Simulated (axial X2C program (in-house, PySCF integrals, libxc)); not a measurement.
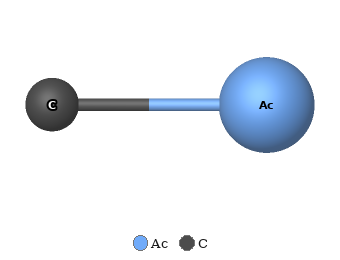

*The molecule at the reference distance of 2.260 Å.*

# AcC⁻: relativistic diatomic calculation

AcC⁻, single determinant with Ω = 2. The distance is the PBE0 minimum at charge −1. Computed at this level: expectation values, HF and Kohn-Sham, two-component X2C with atomic mean-field Coulomb and Gaunt terms, Ac dyall-cv3z, C dyall-av3z (cores contracted) (axial X2C program (in-house, PySCF integrals, libxc)).

## The input
```
{"zs": [89, 6], "q": -1, "bas": ["dyall-cv3z", "dyall-av3z"], "r0": 2.2, "levels": ["PBE0", "HF", "PBE50", "r2SCAN", "BP86"], "nst": 2}
```

The line is the task of a batch: nuclear charges, charge, bases, the levels to run, a first guess of the distance and further settings. This report covers the levels named above. The log is that of the reference distance.

Hardware: 1 thread of Intel Xeon (Granite Rapids), 64 GiB of memory available, shared host.

Launched within a batch (the task file carries these settings):
```bash
python <driver script> task.json out
```

## Output
```
two-component X2C + atomic mean field  PBE0
basis functions 260  fitting functions 1240  grid points 5080
iter        total energy     max residual
   1     -25762.202059026     8.36e+01
   2     -25764.255460234     7.79e+01
   3     -25766.006552740     6.77e+01
   4     -25767.210888629     5.58e+01
   5     -25768.657635886     3.83e+01
   6     -25769.602239304     1.97e+01
   7     -25769.961801900     1.32e+01
   8     -25770.086791466     5.26e+00
   9     -25770.143712815     1.55e+00
  10     -25770.176964668     1.41e+00
  11     -25770.196440239     1.43e+00
  12     -25770.206201867     1.02e+00
  13     -25770.212183003     7.50e-01
  14     -25770.215277280     4.16e-01
  15     -25770.217168320     2.37e-01
  16     -25770.218334248     2.56e-01
  17     -25770.219018133     1.47e-01
  18     -25770.219582656     1.64e-01
  19     -25770.219954074     1.03e-01
  20     -25770.220174939     7.60e-02
  21     -25770.220334319     6.71e-02
  22     -25770.220438668     6.08e-02
  23     -25770.220512318     3.67e-02
  24     -25770.220566066     3.93e-02
  25     -25770.220599223     3.53e-02
  26     -25770.220619919     3.22e-02
  27     -25770.220632239     1.48e-02
  28     -25770.220639591     1.43e-02
  29     -25770.220644972     1.11e-02
  30     -25770.220648984     1.61e-02
  31     -25770.220652058     1.27e-02
  32     -25770.220654431     1.33e-02
  33     -25770.220656291     9.13e-03
  34     -25770.220657502     5.33e-03
  35     -25770.220658063     3.35e-03
  36     -25770.220658298     3.12e-03
  37     -25770.220658371     3.20e-03
  38     -25770.220658548     2.22e-03
  39     -25770.220658616     1.95e-03
  40     -25770.220658675     8.94e-04
  41     -25770.220658707     7.35e-04
  42     -25770.220658722     4.38e-04
  43     -25770.220658733     4.99e-04
  44     -25770.220658742     3.30e-04
  45     -25770.220658747     4.39e-04
  46     -25770.220658751     2.87e-04
  47     -25770.220658753     1.93e-04
  48     -25770.220658755     1.18e-04
  49     -25770.220658755     1.31e-04
  50     -25770.220658756     8.18e-05
  51     -25770.220658756     7.12e-05
  52     -25770.220658756     3.77e-05
  53     -25770.220658756     3.44e-05
  54     -25770.220658756     2.64e-05
  55     -25770.220658756     9.47e-06
converged
one-electron -35260.33969482  Coulomb 9854.61946077  exact exchange -113.80428166  xc functional -348.62951351  nuclear repulsion 125.03567727  atomic mean-field constant -27.10230681
```

## Expectation values by level of theory

```tsv
quantity	PBE0	HF	PBE50	r2SCAN	BP86
effective field for an electron dipole moment (GV/cm)	26.7	135	35.5	38.9	19.4
field gradient at the first nucleus (a.u.)	−5.03	−4.97	−5.31	−5.16	−4.83
field gradient at the second nucleus (a.u.)	0.0749	−0.0273	0.0505	0.0535	0.0803
A∥/gI, first nucleus (MHz)	539	637	643	815	400
A∥/gI, second nucleus (MHz)	55.7	59.8	54.6	55.5	57.7
```

Each column comes from one determinant with 2 or more unpaired spinors, which can mix states, in a basis with contracted cores. The levels disagree widely: the effective field runs from 19.4 to 135 GV/cm and A∥/gI at the first nucleus runs from 400 to 815 MHz. They may not all have settled in the same state, and these values aren't reliable properties of the molecule.

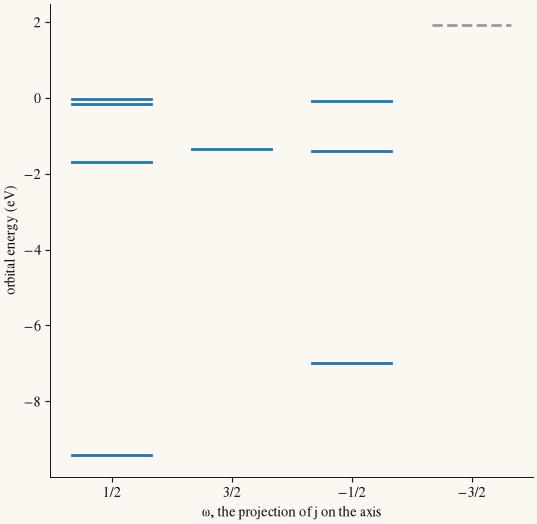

*Orbital energies (PBE0) near the frontier at 2.26 Å, filled (solid) and empty (dashed).*

The highest filled spinor (1/2; 37 % C p, 30 % Ac d) lies at −0.03 eV, the lowest empty one (−3/2; 54 % Ac d, 41 % C p) at 1.92 eV.

## Results in brief

```tsv
quantity	value
outcome	converged; the levels of theory disagree widely
wall time	13 s
peak memory	0.51 GiB
```
